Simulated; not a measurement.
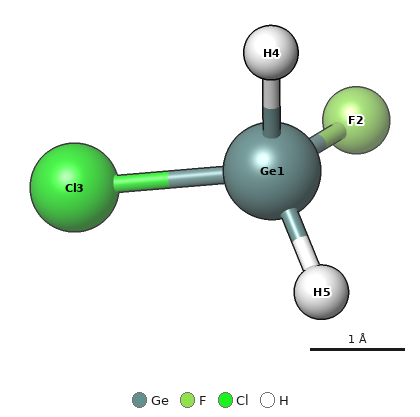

Figure 1. The input geometry (ball-and-stick view, seen at a tilt; atoms are numbered from 1 in the order of the input). Sticks mark near contacts.

# Molecular dynamics, with input and output: GeH$_{2}$ClF (part 1 of 2)

GeH$_{2}$ClF, computed with RKS LDA/def2-SVP.

One setting was made poor on purpose. It belongs to a series of runs on one base structure; here: dynamics from the last frame of an earlier run. Figures and captions count atoms from 1; the log counts them from 0 in places.

The input
```yaml
crystal:
  periodic: [false, false, false]
  atoms:
    - { symbol: Ge, position_ang: [-0.052123, -0.009436, -0.04474] }
    - { symbol: F, position_ang: [0.003404, 0.010856, 1.661648] }
    - { symbol: Cl, position_ang: [2.082898, 0.006174, -0.735376] }
    - { symbol: H, position_ang: [-0.626766, 1.458193, -0.445745] }
    - { symbol: H, position_ang: [-0.81822, -1.20007, -0.576439] }
basis:
  gaussian: { orbitals: def2-SVP }
hamiltonian:
  xc: lda
md:
  timestep: 2.0
  n_steps: 40
  ensemble: nve
  temperature: 1500.0
  initial_velocities: maxwell_boltzmann
  seed: 263272
```

Machine: 1 thread of Arm Neoverse V2, 24 GiB of memory available, shared host.

Command:
```bash
dft run input.yaml --threads 1 --pin off --max-ram 2048MiB --backend cpu --events-out ev --progress --plain --runs-dir out
```

Output
```
Engine: dft, aarch64-unknown-linux-gnu
Functional definition: SPW92
  exchange = slater_x
  correlation = pw_c
810 factors; their error is unknown
mean field evaluation 1: about -71632.4704 eV, gradient 3.8e1 eV
mean field evaluation 2: about -71622.6682 eV, gradient 8.9e1 eV
mean field evaluation 4: about -71634.4743 eV, gradient 3.8e0 eV
mean field evaluation 8: about -71634.4467 eV, gradient 8.1e-2 eV
mean field -71634.44672195 eV, -2632.5173614596 hartree, gradient 7.7e-5 eV, S^2 0.000000; 0 other end points of the search recorded, 0 dependent functions left out
the calculation of the forces begins
reference -71634.44674848 eV, -2632.5173624348 hartree; 30, 30 occupied and 44, 44 virtual orbitals, 810 factors
md step     0: t =     0.00 fs  T =  1500.0 K  F+E_penalty+E_count = -71634.44672195 eV  E_kin = 0.581670 eV  conserved = -71633.86505195 eV  (23 SCF iters)
these checks for a lower state are left out or cut short: starts, cluster_reference, orbital_swaps, neighbouring_geometries, increment
810 factors; their error is unknown
mean field evaluation 16: about -71634.3731 eV, gradient 7.3e-2 eV
mean field -71634.31888357 eV, -2632.5126634857 hartree, gradient 7.6e-5 eV, S^2 0.000000; 0 other end points of the search recorded, 0 dependent functions left out
[... from here on the field's lines of each further geometry are left out, up to the last ...]
md step     1: t =     2.00 fs  T =  1247.4 K  F+E_penalty+E_count = -71634.31888357 eV  E_kin = 0.483726 eV  conserved = -71633.83515781 eV  (25 SCF iters)
md step     2: t =     4.00 fs  T =   643.9 K  F+E_penalty+E_count = -71634.07007129 eV  E_kin = 0.249695 eV  conserved = -71633.82037628 eV  (25 SCF iters)
md step     3: t =     6.00 fs  T =   363.0 K  F+E_penalty+E_count = -71633.95313487 eV  E_kin = 0.140772 eV  conserved = -71633.81236259 eV  (24 SCF iters)
md step     4: t =     8.00 fs  T =   657.7 K  F+E_penalty+E_count = -71634.07924694 eV  E_kin = 0.255053 eV  conserved = -71633.82419410 eV  (24 SCF iters)
md step     5: t =    10.00 fs  T =   993.6 K  F+E_penalty+E_count = -71634.24787933 eV  E_kin = 0.385291 eV  conserved = -71633.86258883 eV  (25 SCF iters)
md step     6: t =    12.00 fs  T =   405.7 K  F+E_penalty+E_count = -71633.98931696 eV  E_kin = 0.157314 eV  conserved = -71633.83200287 eV  (24 SCF iters)
md step     7: t =    14.00 fs  T =   279.2 K  F+E_penalty+E_count = -71633.90853796 eV  E_kin = 0.108277 eV  conserved = -71633.80026055 eV  (24 SCF iters)
md step     8: t =    16.00 fs  T =  1133.0 K  F+E_penalty+E_count = -71634.30461885 eV  E_kin = 0.439364 eV  conserved = -71633.86525441 eV  (25 SCF iters)
md step     9: t =    18.00 fs  T =  1145.6 K  F+E_penalty+E_count = -71634.27833861 eV  E_kin = 0.444234 eV  conserved = -71633.83410510 eV  (25 SCF iters)
md step    10: t =    20.00 fs  T =   794.0 K  F+E_penalty+E_count = -71634.12390872 eV  E_kin = 0.307892 eV  conserved = -71633.81601652 eV  (25 SCF iters)
md step    11: t =    22.00 fs  T =   833.6 K  F+E_penalty+E_count = -71634.13478922 eV  E_kin = 0.323238 eV  conserved = -71633.81155099 eV  (24 SCF iters)
md step    12: t =    24.00 fs  T =  1398.4 K  F+E_penalty+E_count = -71634.37021783 eV  E_kin = 0.542282 eV  conserved = -71633.82793592 eV  (24 SCF iters)
md step    13: t =    26.00 fs  T =  1824.2 K  F+E_penalty+E_count = -71634.57081347 eV  E_kin = 0.707399 eV  conserved = -71633.86341430 eV  (25 SCF iters)
md step    14: t =    28.00 fs  T =  1194.9 K  F+E_penalty+E_count = -71634.29711880 eV  E_kin = 0.463345 eV  conserved = -71633.83377412 eV  (23 SCF iters)
md step    15: t =    30.00 fs  T =   906.9 K  F+E_penalty+E_count = -71634.15125174 eV  E_kin = 0.351661 eV  conserved = -71633.79959094 eV  (24 SCF iters)
md step    16: t =    32.00 fs  T =  1508.2 K  F+E_penalty+E_count = -71634.45083326 eV  E_kin = 0.584867 eV  conserved = -71633.86596614 eV  (24 SCF iters)
md step    17: t =    34.00 fs  T =  1189.1 K  F+E_penalty+E_count = -71634.29279444 eV  E_kin = 0.461106 eV  conserved = -71633.83168819 eV  (24 SCF iters)
md step    18: t =    36.00 fs  T =   542.2 K  F+E_penalty+E_count = -71634.01972634 eV  E_kin = 0.210236 eV  conserved = -71633.80949084 eV  (25 SCF iters)
md step    19: t =    38.00 fs  T =   436.5 K  F+E_penalty+E_count = -71633.97867903 eV  E_kin = 0.169279 eV  conserved = -71633.80940042 eV  (24 SCF iters)
md step    20: t =    40.00 fs  T =   905.9 K  F+E_penalty+E_count = -71634.17796050 eV  E_kin = 0.351271 eV  conserved = -71633.82668919 eV  (23 SCF iters)
md step    21: t =    42.00 fs  T =  1248.8 K  F+E_penalty+E_count = -71634.34188205 eV  E_kin = 0.484275 eV  conserved = -71633.85760671 eV  (24 SCF iters)
md step    22: t =    44.00 fs  T =   674.2 K  F+E_penalty+E_count = -71634.09071025 eV  E_kin = 0.261422 eV  conserved = -71633.82928831 eV  (24 SCF iters)
md step    23: t =    46.00 fs  T =   538.4 K  F+E_penalty+E_count = -71634.00665754 eV  E_kin = 0.208789 eV  conserved = -71633.79786812 eV  (24 SCF iters)
md step    24: t =    48.00 fs  T =  1299.4 K  F+E_penalty+E_count = -71634.36907968 eV  E_kin = 0.503869 eV  conserved = -71633.86521030 eV  (24 SCF iters)
md step    25: t =    50.00 fs  T =  1121.7 K  F+E_penalty+E_count = -71634.26605024 eV  E_kin = 0.434989 eV  conserved = -71633.83106083 eV  (23 SCF iters)
md step    26: t =    52.00 fs  T =   582.3 K  F+E_penalty+E_count = -71634.03414003 eV  E_kin = 0.225803 eV  conserved = -71633.80833669 eV  (24 SCF iters)
md step    27: t =    54.00 fs  T =   548.3 K  F+E_penalty+E_count = -71634.02197698 eV  E_kin = 0.212613 eV  conserved = -71633.80936421 eV  (24 SCF iters)
md step    28: t =    56.00 fs  T =  1050.9 K  F+E_penalty+E_count = -71634.23049825 eV  E_kin = 0.407521 eV  conserved = -71633.82297713 eV  (23 SCF iters)
md step    29: t =    58.00 fs  T =  1493.8 K  F+E_penalty+E_count = -71634.43224280 eV  E_kin = 0.579257 eV  conserved = -71633.85298614 eV  (25 SCF iters)
md step    30: t =    60.00 fs  T =  1056.0 K  F+E_penalty+E_count = -71634.24456222 eV  E_kin = 0.409482 eV  conserved = -71633.83508051 eV  (25 SCF iters)
md step    31: t =    62.00 fs  T =   889.3 K  F+E_penalty+E_count = -71634.13505904 eV  E_kin = 0.344855 eV  conserved = -71633.79020414 eV  (24 SCF iters)
md step    32: t =    64.00 fs  T =  1634.9 K  F+E_penalty+E_count = -71634.49932853 eV  E_kin = 0.633986 eV  conserved = -71633.86534244 eV  (25 SCF iters)
md step    33: t =    66.00 fs  T =  1430.7 K  F+E_penalty+E_count = -71634.38360081 eV  E_kin = 0.554805 eV  conserved = -71633.82879565 eV  (28 SCF iters)
md step    34: t =    68.00 fs  T =   839.0 K  F+E_penalty+E_count = -71634.13215421 eV  E_kin = 0.325358 eV  conserved = -71633.80679656 eV  (25 SCF iters)
md step    35: t =    70.00 fs  T =   709.9 K  F+E_penalty+E_count = -71634.08491223 eV  E_kin = 0.275269 eV  conserved = -71633.80964300 eV  (25 SCF iters)
md step    36: t =    72.00 fs  T =  1034.1 K  F+E_penalty+E_count = -71634.22169882 eV  E_kin = 0.401007 eV  conserved = -71633.82069140 eV  (24 SCF iters)
md step    37: t =    74.00 fs  T =  1279.1 K  F+E_penalty+E_count = -71634.34654634 eV  E_kin = 0.495993 eV  conserved = -71633.85055359 eV  (25 SCF iters)
md step    38: t =    76.00 fs  T =   701.6 K  F+E_penalty+E_count = -71634.09789596 eV  E_kin = 0.272076 eV  conserved = -71633.82581968 eV  (24 SCF iters)
md step    39: t =    78.00 fs  T =   583.9 K  F+E_penalty+E_count = -71634.02199967 eV  E_kin = 0.226410 eV  conserved = -71633.79558966 eV  (25 SCF iters)
the calculation of the forces begins
reference -71634.36342105 eV, -2632.5143002080 hartree; 30, 30 occupied and 44, 44 virtual orbitals, 810 factors
810 factors; their error is unknown
mean field evaluation 256: about -71634.4121 eV, gradient 1.3e0 eV
mean field -71634.36339485 eV, -2632.5142992453 hartree, gradient 7.4e-5 eV, S^2 0.000000; 1 other end points of the search recorded, 0 dependent functions left out
the calculation of the forces begins
reference -71634.36342105 eV, -2632.5143002080 hartree; 30, 30 occupied and 44, 44 virtual orbitals, 810 factors
md step    40: t =    80.00 fs  T =  1288.2 K  F+E_penalty+E_count = -71634.36339485 eV  E_kin = 0.499522 eV  conserved = -71633.86387323 eV  (25 SCF iters)
```

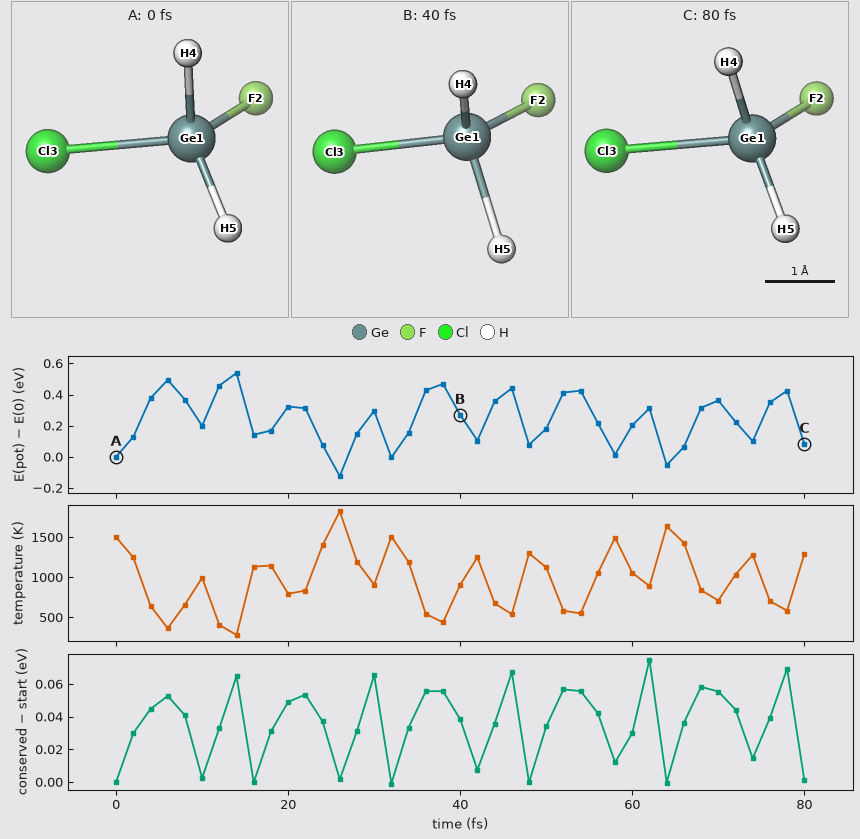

Figure 2. Frames of the molecular dynamics (ball-and-stick, seen at a tilt) above the curves, on which the letters mark them. The trajectory kept here has 41 frames over 80 fs. The temperature starts at 1500 K, ranges from 279 to 1824 K and averages 996 K over the second half. The potential energy ends 0.083 eV above its first value. The conserved quantity stays within 0.076 eV. After an unweighted best fit of the last frame on the first, the root-mean-square displacement is 0.11 Å, and H4 has moved furthest (0.19 Å).

```
Total energy: -71634.36342105 eV, -2632.5143002080 hartree
Atom 0 at    -0.059472    -0.011555    -0.039364 Å, force     2.363921     0.647498    -1.328861 eV/Å
Atom 1 at    -0.010556     0.004597     1.659947 Å, force    -0.135208    -0.155490     0.654285 eV/Å
Atom 2 at     2.096890     0.016340    -0.740946 Å, force    -1.393560    -0.378093     0.565843 eV/Å
Atom 3 at    -0.351535     1.369460    -0.575958 Å, force    -0.584303     0.428330     0.070473 eV/Å
Atom 4 at    -0.792908    -1.198221    -0.605678 Å, force    -0.250850    -0.542246     0.038259 eV/Å
Dipole moment:    -0.501052    -0.046226    -0.203893 e Å
```

Trajectory as extended XYZ (Å, eV, eV/Å), 41 frames, from step=0 to step=40
```
5
Properties=species:S:1:pos:R:3:forces:R:3 step=0 time_fs=0.0 energy=-71634.44672 temperature=1500.0
Ge   -0.0521   -0.0094   -0.0447    1.2058   2.0526  -1.1509
F     0.0034    0.0109    1.6616   -0.0107  -0.2564   0.4948
Cl    2.0829    0.0062   -0.7354   -1.4514  -0.1831   0.4566
H    -0.6268    1.4582   -0.4457    0.3555  -1.1169   0.2336
H    -0.8182   -1.2001   -0.5764   -0.0991  -0.4963  -0.0341
5
Properties=species:S:1:pos:R:3:forces:R:3 step=1 time_fs=2.0 energy=-71634.31888 temperature=1247.4
Ge   -0.0527   -0.0098   -0.0460    0.2513   0.1241  -1.2376
F    -0.0022    0.0166    1.6723    0.0346  -0.3899   0.1647
Cl    2.0911    0.0070   -0.7395   -1.5852  -0.1995   0.4722
H    -0.6322    1.4379   -0.3480    0.2231  -0.6850  -0.0914
H    -0.9523   -1.2943   -0.6411    1.0762   1.1502   0.6922
5
Properties=species:S:1:pos:R:3:forces:R:3 step=2 time_fs=4.0 energy=-71634.07007 temperature=643.9
Ge   -0.0532   -0.0100   -0.0478    0.1653  -1.0832  -0.8140
F    -0.0078    0.0216    1.6833    0.0865  -0.5117  -0.1372
Cl    2.0975    0.0077   -0.7431   -1.6885  -0.2023   0.4809
H    -0.6292    1.3915   -0.2537   -0.0825   0.1703  -0.4327
H    -1.0452   -1.3446   -0.6792    1.5192   1.6269   0.9030
5
Properties=species:S:1:pos:R:3:forces:R:3 step=3 time_fs=6.0 energy=-71633.95314 temperature=363.0
Ge   -0.0535   -0.0109   -0.0502    0.3890  -1.7877  -0.3128
F    -0.0132    0.0255    1.6940    0.1383  -0.6198  -0.4039
Cl    2.1022    0.0081   -0.7462   -1.7692  -0.2011   0.4855
H    -0.6293    1.3515   -0.1760   -0.3792   0.9951  -0.6618
H    -1.0799   -1.3325   -0.6828    1.6211   1.6136   0.8929
5
Properties=species:S:1:pos:R:3:forces:R:3 step=4 time_fs=8.0 energy=-71634.07925 temperature=657.7
Ge   -0.0537   -0.0127   -0.0526    0.5641  -1.2706   0.1962
F    -0.0183    0.0281    1.7039    0.1803  -0.6986  -0.6493
Cl    2.1049    0.0083   -0.7488   -1.8266  -0.2011   0.4880
H    -0.6439    1.3496   -0.1237   -0.3227   0.9930  -0.7249
H    -1.0525   -1.2587   -0.6522    1.4049   1.1774   0.6900
5
Properties=species:S:1:pos:R:3:forces:R:3 step=5 time_fs=10.0 energy=-71634.24788 temperature=993.6
Ge   -0.0535   -0.0151   -0.0550    1.1445   0.8799   1.0393
F    -0.0230    0.0294    1.7124    0.2055  -0.7337  -0.8836
Cl    2.1056    0.0083   -0.7509   -1.8627  -0.2017   0.4911
H    -0.6709    1.3858   -0.0991    0.0678   0.2303  -0.7016
H    -0.9714   -1.1398   -0.5952    0.4449  -0.1747   0.0548
5
Properties=species:S:1:pos:R:3:forces:R:3 step=6 time_fs=12.0 energy=-71633.98932 temperature=405.7
Ge   -0.0528   -0.0171   -0.0568    2.9033   4.3363   2.4643
F    -0.0273    0.0291    1.7192    0.2143  -0.7181  -1.0905
Cl    2.1043    0.0080   -0.7524   -1.8705  -0.1956   0.4971
H    -0.6952    1.4308   -0.1014    0.4284  -0.5136  -0.6407
H    -0.8732   -1.0275   -0.5360   -1.6755  -2.9090  -1.2302
5
Properties=species:S:1:pos:R:3:forces:R:3 step=7 time_fs=14.0 energy=-71633.90854 temperature=279.2
Ge   -0.0505   -0.0168   -0.0574    3.1476   5.2020   2.7709
F    -0.0312    0.0274    1.7238    0.2075  -0.6630  -1.2376
Cl    2.1009    0.0076   -0.7533   -1.8171  -0.1837   0.4978
H    -0.7032    1.4561   -0.1282    0.5600  -0.8712  -0.5534
H    -0.8392   -1.0267   -0.5240   -2.0980  -3.4841  -1.4776
5
Properties=species:S:1:pos:R:3:forces:R:3 step=8 time_fs=16.0 energy=-71634.30462 temperature=1133.0
Ge   -0.0465   -0.0137   -0.0564    1.0661   2.1391   1.4453
F    -0.0347    0.0243    1.7258    0.1876  -0.5813  -1.3102
Cl    2.0956    0.0069   -0.7538   -1.6976  -0.1702   0.4895
H    -0.6897    1.4480   -0.1762    0.4503  -0.7927  -0.4578
H    -0.8855   -1.1592   -0.5686   -0.0063  -0.5948  -0.1668
5
Properties=species:S:1:pos:R:3:forces:R:3 step=9 time_fs=18.0 energy=-71634.27834 temperature=1145.6
Ge   -0.0420   -0.0095   -0.0547    0.1501  -0.2941   0.6222
F    -0.0377    0.0201    1.7252    0.1607  -0.4728  -1.3157
Cl    2.0884    0.0061   -0.7537   -1.5473  -0.1533   0.4814
H    -0.6590    1.4096   -0.2417    0.1495  -0.2866  -0.3869
H    -0.9320   -1.3146   -0.6195    1.0871   1.2068   0.5990
5
Properties=species:S:1:pos:R:3:forces:R:3 step=10 time_fs=20.0 energy=-71634.12391 temperature=794.0
Ge   -0.0374   -0.0055   -0.0526    0.1460  -1.8059   0.3090
F    -0.0405    0.0149    1.7219    0.1277  -0.3452  -1.2588
Cl    2.0795    0.0051   -0.7530   -1.3763  -0.1392   0.4733
H    -0.6226    1.3603   -0.3220   -0.2301   0.4378  -0.3731
H    -0.9369   -1.4237   -0.6475    1.3327   1.8525   0.8496
```

The LDA/def2-SVP dynamics run behind this (5 atoms in its input) took 36 s of wall time on one thread of Arm Neoverse V2. The machine was shared, so the time is rough. The program was a development build.
